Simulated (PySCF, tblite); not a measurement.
# C5H11BNPS: geometry, infrared bands and NMR shifts

Aim: predict the infrared bands and NMR shifts of C5H11BNPS (`N#C[BH2-][PH+]1CCSCC1`).

Computed with tblite 0.8.0 and PySCF 2.14.0, with density-fitted response routines of our own, on a single molecule in the gas phase. Atoms count from 0, in the outputs and in this text.

### Step 1. Starting geometry

20 atoms, charge 0, multiplicity 1; geometry from: force field or distance geometry start.

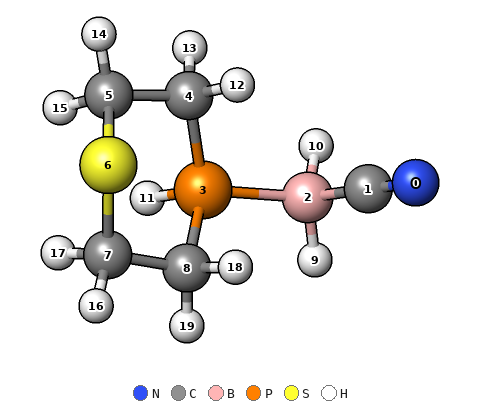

As it starts; nitrogen blue, carbon grey, boron pink, phosphorus orange, sulfur yellow, hydrogen white, atoms numbered.

### Step 2. Optimising the geometry with GFN2-xTB

What the job is given:

```
{"job": {"kind": "relax", "xc": "GFN2-xTB", "basis": "xTB"}, "charge": 0, "multiplicity": 1}
N      2.997800    -0.538900     2.146300
C      2.722300    -0.391400     1.019200
B      2.384700    -0.212200    -0.460000
P      0.502400     0.020500    -0.669200
C     -0.078100     1.464400     0.269000
C     -1.607600     1.527700     0.240200
S     -2.338600     0.138700     1.172100
C     -1.887400    -1.166100    -0.023000
C     -0.385000    -1.440100    -0.027900
H      2.721900    -1.168800    -1.071700
H      2.930500     0.754100    -0.885200
H      0.190600     0.179500    -2.021800
H      0.279500     1.410200     1.320200
H      0.344900     2.379800    -0.212300
H     -1.928300     2.481800     0.730600
H     -1.984700     1.540800    -0.789300
H     -2.417300    -2.099400     0.273800
H     -2.246000    -0.902400    -1.045400
H     -0.047200    -1.660600     1.008500
H     -0.159600    -2.306700    -0.672700
```

Launch:

```console
OMP_NUM_THREADS=1 python probes_run.py task.json out
```

One launch serves the whole session: the jobs run in the order shown.

Log:

```text
step      E/eV     max force
  0    -712.62267    2.796
  1    -712.58893    8.311
  2    -712.83515    0.848
  3    -712.87328    0.636
  4    -712.93459    0.437
  5    -712.94906    0.302
  6    -712.96274    0.253
  7    -712.97243    0.230
  8    -712.98070    0.214
  9    -712.98567    0.173
 10    -712.98943    0.131
 11    -712.99240    0.128
 12    -712.99478    0.111
 13    -712.99681    0.117
 14    -712.99860    0.104
 15    -713.00009    0.088
 16    -713.00127    0.088
 17    -713.00212    0.074
 18    -713.00279    0.084
 19    -713.00345    0.084
 20    -713.00427    0.077
 21    -713.00541    0.106
 22    -713.00681    0.102
 23    -713.00821    0.087
 24    -713.00938    0.101
 25    -713.01050    0.093
 26    -713.01188    0.122
 27    -713.01342    0.120
 28    -713.01457    0.065
 29    -713.01517    0.051
 30    -713.01550    0.042
 31    -713.01583    0.057
 32    -713.01617    0.051
 33    -713.01644    0.037
 34    -713.01664    0.030
 35    -713.01684    0.037
 36    -713.01710    0.051
 37    -713.01741    0.059
 38    -713.01768    0.064
 39    -713.01785    0.028
 40    -713.01797    0.024
 41    -713.01807    0.039
 42    -713.01816    0.025
 43    -713.01820    0.035
 44    -713.01823    0.009
```

The steps of the relaxation: (not every step is listed) (the energy doesn't fall at every step)

```csv
step,energy from step 0 (eV),largest force (eV/Å)
0,0.0000,2.7955
1,0.0337,8.3109
2,-0.2125,0.8482
3,-0.2506,0.6365
4,-0.3119,0.4372
5,-0.3264,0.3021
6,-0.3401,0.2531
7,-0.3498,0.2302
8,-0.3580,0.2136
11,-0.3697,0.1284
14,-0.3759,0.1040
17,-0.3795,0.0742
20,-0.3816,0.0775
23,-0.3855,0.0874
26,-0.3892,0.1216
29,-0.3925,0.0510
32,-0.3935,0.0506
35,-0.3942,0.0366
38,-0.3950,0.0645
39,-0.3952,0.0284
40,-0.3953,0.0242
41,-0.3954,0.0392
42,-0.3955,0.0251
43,-0.3955,0.0352
44,-0.3956,0.0093
```

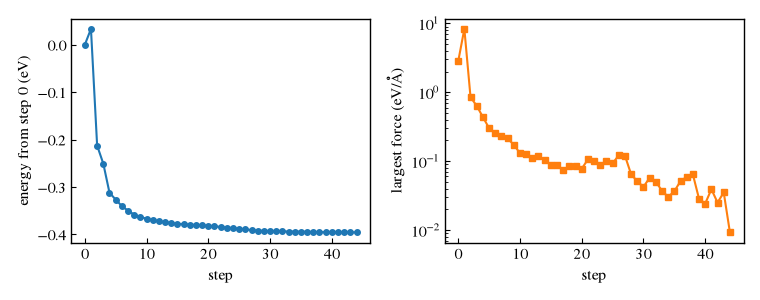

Energy and largest force along the relaxation.

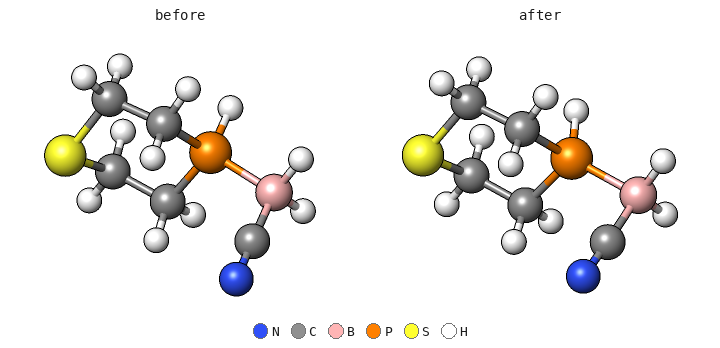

The geometry before (left) and after (right).

Close pairs (by a distance rule), those that changed most:

```csv
bond,before (Å),after (Å),change (Å)
C5–H14,1.120,1.090,-0.030
C1–B2,1.528,1.553,+0.025
C7–H16,1.114,1.090,-0.023
C7–H17,1.115,1.092,-0.023
C4–H13,1.117,1.096,-0.022
N0–C1,1.170,1.149,-0.020
P3–C4,1.817,1.835,+0.018
C8–H18,1.112,1.096,-0.016
```

The next job starts from the end point, and lists it.

### Step 3. Infrared spectrum with GFN2-xTB

What the job is given:

```
{"job": {"kind": "ir", "xc": "GFN2-xTB", "basis": "xTB"}, "charge": 0, "multiplicity": 1}
N      2.685657    -0.499302     2.120622
C      2.634386    -0.379538     0.978747
B      2.505611    -0.212356    -0.559977
P      0.603568     0.002956    -0.659188
C     -0.060096     1.431210     0.282526
C     -1.576106     1.542267     0.232745
S     -2.398080     0.153365     1.075784
C     -1.869650    -1.186059    -0.038590
C     -0.365690    -1.408922    -0.000145
H      2.795145    -1.201231    -1.154435
H      3.010311     0.789081    -0.956688
H     -0.049510     0.194854    -1.885227
H      0.282520     1.319166     1.317215
H      0.399061     2.339451    -0.123106
H     -1.914529     2.435590     0.757836
H     -1.943938     1.575541    -0.795255
H     -2.399871    -2.072626     0.309377
H     -2.214780    -0.940188    -1.045387
H     -0.028960    -1.575833     1.029067
H     -0.100199    -2.296747    -0.584518
```

Log:

```text
mode    cm-1     km/mol
  1      49.2      1.32
  2      51.3      3.35
  3     111.7     16.02
  4     125.4      1.42
  5     198.8      1.38
  6     211.0      0.06
  7     240.5      3.74
  8     291.5      2.38
  9     316.6      7.78
 10     337.6      0.39
 11     389.7      0.69
 12     464.8      1.44
 13     554.5      0.60
 14     659.6      0.67
 15     662.1      0.94
 16     675.4     17.24
 17     715.3     21.86
 18     725.5      9.10
 19     756.5      1.84
 20     797.2     72.36
 21     829.6     30.92
 22     831.3      8.76
 23     860.0     21.06
 24     894.0      0.05
 25     922.9     21.75
 26     947.4     57.02
 27     977.2     82.04
 28    1032.2      4.87
 29    1037.3     12.50
 30    1074.0      9.26
 31    1095.6      7.23
 32    1130.6      3.71
 33    1153.9     34.84
 34    1161.6      7.44
 35    1243.8      6.38
 36    1255.7      6.00
 37    1258.0      2.49
 38    1263.5     16.40
 39    1409.0      7.01
 40    1413.7      8.80
 41    1436.2      1.81
 42    1441.8      3.66
 43    2220.5    284.08
 44    2343.7    133.22
 45    2458.9    131.55
 46    2462.3    121.33
 47    2924.8     11.12
 48    2926.8     13.19
 49    2939.9      0.00
 50    2940.6      1.94
 51    2952.3      0.93
 52    2952.9     30.15
 53    2998.4      8.43
 54    2998.7     10.62
```

Which atoms move in the most intense modes:

```csv
cm⁻¹,km/mol,atoms
797,72.4,"H11 26 %, B2 18 %, N0 10 %"
947,57.0,H11 16 %
977,82.0,"B2 35 %, H10 29 %, H9 29 %"
1154,34.8,"H9 44 %, H10 44 %, B2 11 %"
2220,284.1,H11 97 %
2344,133.2,"C1 58 %, N0 42 %"
2459,131.6,"H9 54 %, H10 42 %"
2462,121.3,"H10 51 %, H9 39 %"
```

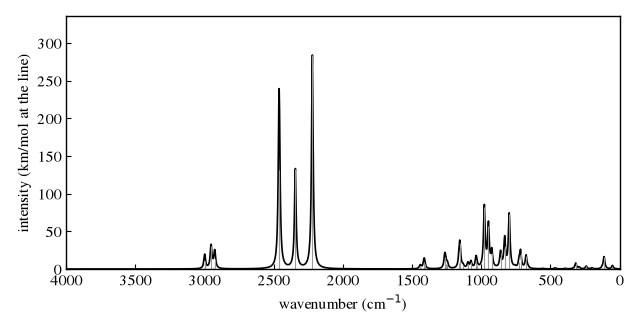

The infrared spectrum from these modes, unscaled. Lines are broadened to a width of 14 cm⁻¹ (Lorentzian).

### Step 4. NMR shieldings: PBE0/pcSseg-1

Settings changed since step 3:

```diff
@@ -1,2 +1,2 @@
-{"job": {"kind": "ir", "xc": "GFN2-xTB", "basis": "xTB"}, "charge": 0, "multiplicity": 1}
+{"job": {"kind": "nmr", "xc": "PBE0", "basis": "pcSseg-1"}, "charge": 0, "multiplicity": 1}
 N      2.685657    -0.499302     2.120622
```

With the program's defaults for keys left out, this is: GIAO PBE0/pcSseg-1 NMR shielding, non-relativistic, gas phase.

Log:

```text
coarse grid: 17648 points
cycle   1  E = -1015.5131814182  dE =  1.090e+00  |g| = 4.768e-01  |ddm| = 4.096e+00
cycle   2  E = -1015.4684124288  dE =  4.477e-02  |g| = 6.845e-01  |ddm| = 1.262e+00
cycle   3  E = -1015.5701004630  dE = -1.017e-01  |g| = 2.113e-01  |ddm| = 6.814e-01
cycle   4  E = -1015.5802993595  dE = -1.020e-02  |g| = 4.291e-02  |ddm| = 1.845e-01
cycle   5  E = -1015.5807016806  dE = -4.023e-04  |g| = 1.008e-02  |ddm| = 4.653e-02
cycle   6  E = -1015.5807303157  dE = -2.864e-05  |g| = 2.167e-03  |ddm| = 1.733e-02
cycle   7  E = -1015.5807314523  dE = -1.137e-06  |g| = 6.465e-04  |ddm| = 2.583e-03
final grid: 161008 points
cycle   8  E = -1015.6365068233  dE = -4.983e-05  |g| = 9.716e-03  |ddm| = 4.089e-02
cycle   9  E = -1015.6364941818  dE =  1.264e-05  |g| = 1.213e-02  |ddm| = 1.954e-02
cycle  10  E = -1015.6365305078  dE = -3.633e-05  |g| = 1.234e-03  |ddm| = 1.177e-02
cycle  11  E = -1015.6365309154  dE = -4.076e-07  |g| = 3.538e-04  |ddm| = 1.714e-03
cycle  12  E = -1015.6365309330  dE = -1.754e-08  |g| = 2.425e-04  |ddm| = 3.729e-04
cycle  13  E = -1015.6365309452  dE = -1.218e-08  |g| = 3.300e-05  |ddm| = 1.716e-04
cycle  14  E = -1015.6365309455  dE = -3.010e-10  |g| = 7.694e-06  |ddm| = 5.851e-05
converged SCF energy = -1015.6365309455

GIAO shielding tensors (ppm)
atom      isotropic    diamagn.    paramagn.     s11        s22        s33       span
  0 N      -69.158     338.965    -408.123   -260.765   -237.955    291.244    552.010
  1 C       53.875     262.920    -209.045    -64.037    -62.924    288.586    352.623
  2 B      149.122     189.351     -40.229    145.946    148.154    153.266      7.320
  3 P      347.651     969.236    -621.584    316.515    343.221    383.218     66.703
  4 C      163.654     256.104     -92.450    146.790    169.205    174.969     28.179
  5 C      150.379     250.050     -99.671    143.102    147.244    160.790     17.688
  6 S      481.297    1055.632    -574.335    356.632    491.083    596.176    239.544
  7 C      150.386     250.046     -99.659    143.104    147.265    160.789     17.685
  8 C      163.652     256.104     -92.452    146.805    169.200    174.950     28.145
  9 H       30.196      27.966       2.230     26.735     28.649     35.204      8.469
 10 H       30.197      27.965       2.233     26.735     28.650     35.208      8.473
 11 H       27.285      31.889      -4.604     24.281     25.394     32.180      7.898
 12 H       28.907      33.411      -4.504     25.007     28.098     33.616      8.609
 13 H       29.694      32.010      -2.317     23.750     28.218     37.112     13.362
 14 H       28.668      29.436      -0.768     22.543     26.818     36.643     14.100
 15 H       28.917      30.776      -1.859     24.106     28.014     34.631     10.525
 16 H       28.668      29.440      -0.772     22.542     26.819     36.644     14.102
 17 H       28.916      30.779      -1.863     24.104     28.015     34.631     10.527
 18 H       28.906      33.417      -4.511     25.004     28.098     33.616      8.612
 19 H       29.694      32.020      -2.325     23.751     28.220     37.112     13.361
```

It took 55 s on 1 thread of Arm Neoverse V1, shared host; peak memory 1.1 GiB.

The references, computed at this level on geometries of the same kind, shield at (ppm): 1H TMS 31.72, 13C TMS 186.9, 15N NH3 267.7, 31P H3PO4 318.4, 11B BF3·OEt2 100.1, 33S CS2 504. Their shielding less the atom's gives the shift. The references are single molecules in the gas phase, so shifts against H2O, NH3, PH3, H3PO4 or CFCl3 are not on the usual liquid scales and can be off by tens of ppm. Atoms listed in one row are averaged.

```csv
atoms,environment,σ (ppm),δ (ppm),δ scaled to CDCl3
C1,nitrile carbon,53.9,133.1,127.9
"C5, C7",sp3 CH2 bonded to S,150.4,36.5,29.3
"C4, C8",sp3 CH2 bonded to P,163.7,23.3,20.8
H11,"hydrogen on a phosphorus bonded to 2 C, B, in a 6-membered ring",27.29,4.43,–
"H14, H16",hydrogen on an sp3 CH2 bonded to S,28.67,3.05,2.98
"H12, H18",hydrogen on an sp3 CH2 bonded to P,28.91,2.81,2.76
"H15, H17",hydrogen on an sp3 CH2 bonded to S,28.92,2.80,2.75
"H13, H19",hydrogen on an sp3 CH2 bonded to P,29.69,2.02,2.01
"H9, H10","hydrogen on a boron bonded to C, P",30.20,1.52,–
N0,nitrile nitrogen,-69.2,336.9,–
B2,"boron bonded to C, P, 2 H",149.1,-49.1,–
P3,"phosphorus bonded to 2 C, B, H, in a 6-membered ring",347.7,-29.3,–
S6,sulfide sulfur,481,22,–
```

The scaled column applies a straight-line fit of computed shieldings to shifts measured in CDCl3, with any fitted terms for Cl, Br or S neighbours (root-mean-square error 0.16 ppm for H, 1.9 ppm for C).

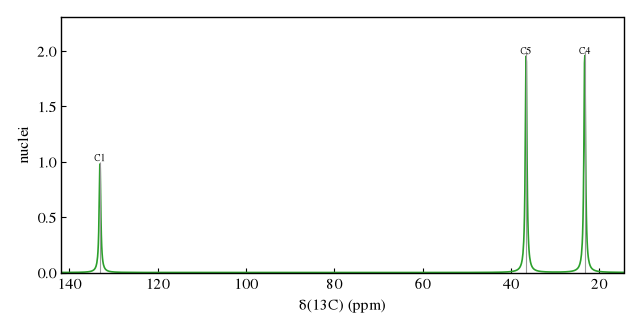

13C lines at the computed shifts, without couplings. Lines are broadened to a width of 0.44 ppm (Lorentzian).

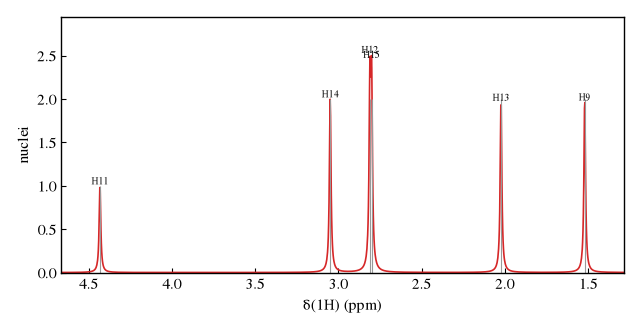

1H lines at the computed shifts, without couplings. Lines are broadened to a width of 0.01 ppm (Lorentzian).

Charges from the same density, by scheme (e):

```csv
atoms,Mulliken,IAO,Hirshfeld,ESP fit
N0,-0.28,-0.28,-0.26,-0.52
C1,-0.09,0.05,0.00,0.36
B2,-0.07,-0.54,-0.08,-0.37
P3,0.29,0.91,0.37,0.32
"C4, C8",-0.41,-0.46,-0.10,-0.07
"C5, C7",-0.32,-0.34,-0.07,-0.32
S6,0.02,0.08,0.01,-0.16
```

IAO charges:

N0 -0.28; C1 0.05; B2 -0.54; P3 0.91; C4 -0.46; C5 -0.34; S6 0.08; C7 -0.34; C8 -0.46; H9 0.04; H10 0.04; H11 -0.03; H12 0.18; H13 0.17; H14 0.17; H15 0.14; H16 0.17; H17 0.14; H18 0.18; H19 0.17

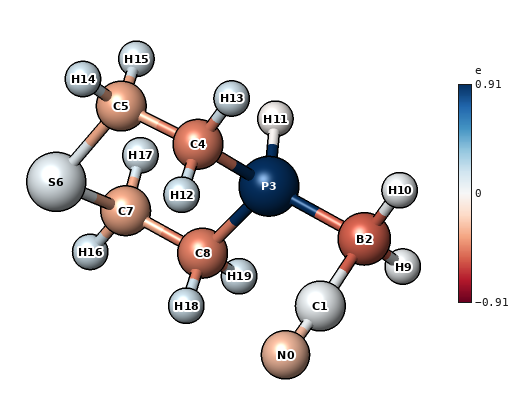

IAO charges, as colours on the atoms.

Mayer bond orders: N0–C1 2.92, C1–B2 0.85, B2–P3 0.78, P3–C4 0.96, C4–C5 1.00, C5–S6 1.01, S6–C7 1.01, C7–C8 1.00, C8–P3 0.96.

Ring of atoms P3, C4, C5, S6, C7, C8: NICS(0) -2.6, NICS(1) -2.0, NICS(1)zz 4.8 ppm (means of both faces).

The fields below are evaluated on a grid from the run's orbitals.

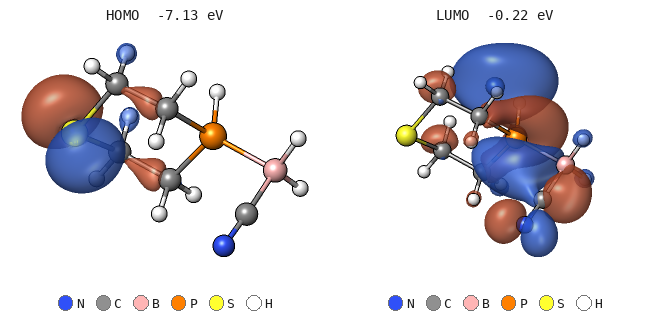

Frontier orbitals at PBE0/pcSseg-1; each surface holds 70 % of the orbital's density, blue and red mark the sign.

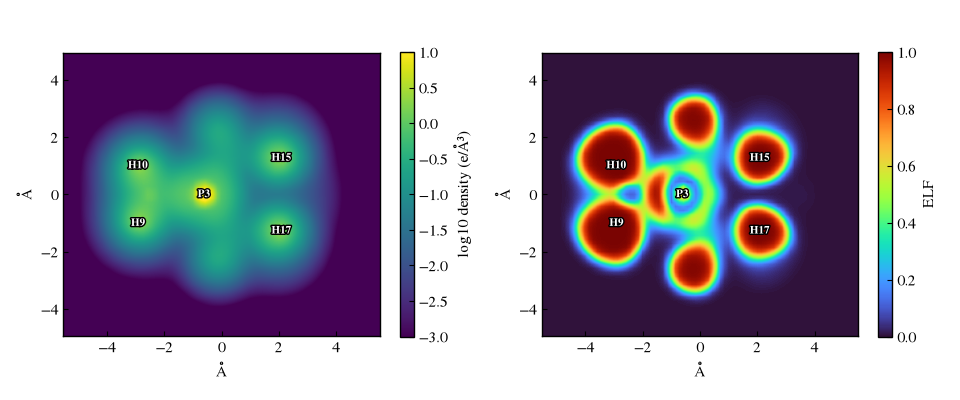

Density (left) and ELF (right) in a plane through or near 5 of the atoms.

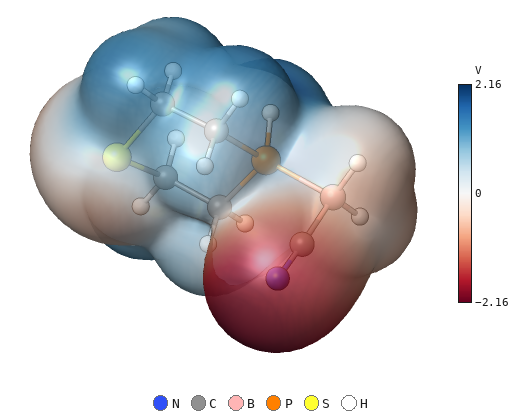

The potential that a unit positive charge feels on the 0.002 e/bohr³ surface, from -2.16 V near N0 to 1.69 V near H11.

### Step 5. What came out

| quantity | value |
| --- | --- |
| strongest single infrared mode (GFN2-xTB) | 2220 cm⁻¹, 284 km/mol |
| zero-point energy (GFN2-xTB) | 94.5 kcal/mol |
| 13C shifts against TMS (PBE0/pcSseg-1, means over atoms taken as alike) | 133.1, 36.5, 23.3 ppm |
| 1H shifts against TMS (PBE0/pcSseg-1, means over atoms taken as alike) | 4.43, 3.05, 2.81, 2.80, 2.02, 1.52 ppm |
| 15N shifts against NH3 (PBE0/pcSseg-1) | 336.9 ppm |
| 11B shifts against BF3·OEt2 (PBE0/pcSseg-1) | -49.1 ppm |
| 31P shifts against H3PO4 (PBE0/pcSseg-1) | -29.3 ppm |
| 33S shifts against CS2 (PBE0/pcSseg-1) | 22 ppm |
| surface potential, least and greatest | -2.16 V and 1.69 V |

**Reading.** Relaxing lowered the energy by 0.396 eV in 44 steps; the close pair that moved most is C5–H14, from 1.120 to 1.090 Å. No mode is imaginary among the 54: a minimum at this level. The strongest single mode, at 2220 cm⁻¹, moves mainly H11. Unscaled tight-binding wavenumbers are off by several per cent, some by more. Its intensities can rank the bands wrongly. At PBE0/pcSseg-1: Shielding is most anisotropic at N0 (span 552 ppm, paramagnetic term -408 ppm).
